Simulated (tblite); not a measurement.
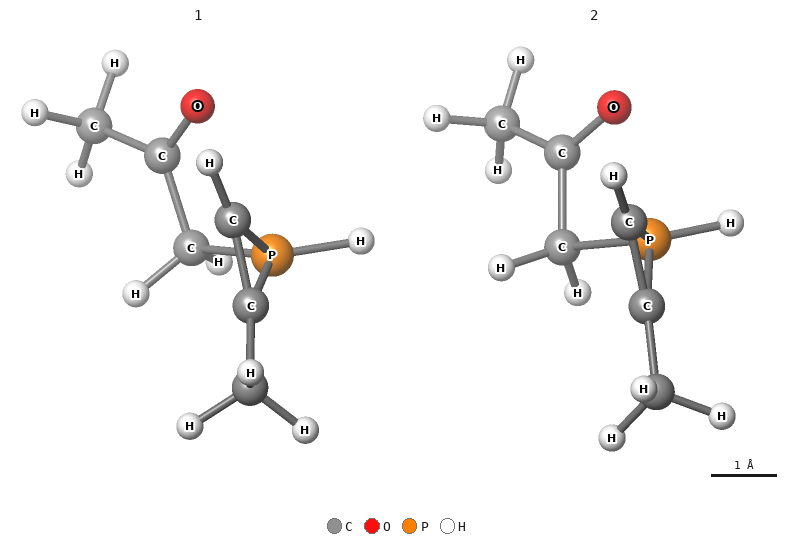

Two geometries of C6H10OP (charge +1), drawn at one scale. One is the start of a relaxation, the other its converged end. Style: ball-and-stick. Shown from a free direction.

Method: GFN2-xTB geometry optimisation, gas phase in tblite. 

Which of the two is the end point?

Structure 2 is the relaxed one. An H atom moves most after the best rigid fit: 0.86 Å. Largest moves by element: H 0.86 Å, O 0.48 Å, C 0.45 Å, P 0.43 Å. Near-neighbour distances that change, for instance: O–P 2.624 → 2.383 Å, C–C 1.512 → 1.456 Å, C–P 1.783 → 1.838 Å, H–P 1.415 → 1.375 Å. Among the angles between lasting bonds that change: C–P–C 112.2° → 122.5°, C–C–P 107.6° → 98.1°, C–C–H 105.0° → 113.0°. Groups turn about C–P by about 35°, C–C by about 30°, C–C by about 25°. The energy falls by 0.522 eV in 90 geometry steps.

Timing: the GFN2-xTB geometry optimisation behind this (18 atoms in its input) took 0.53 s (wall time) on one thread of Arm Neoverse V2, with a peak memory of 0.18 GiB. The host was shared with other jobs, which can slow a run.
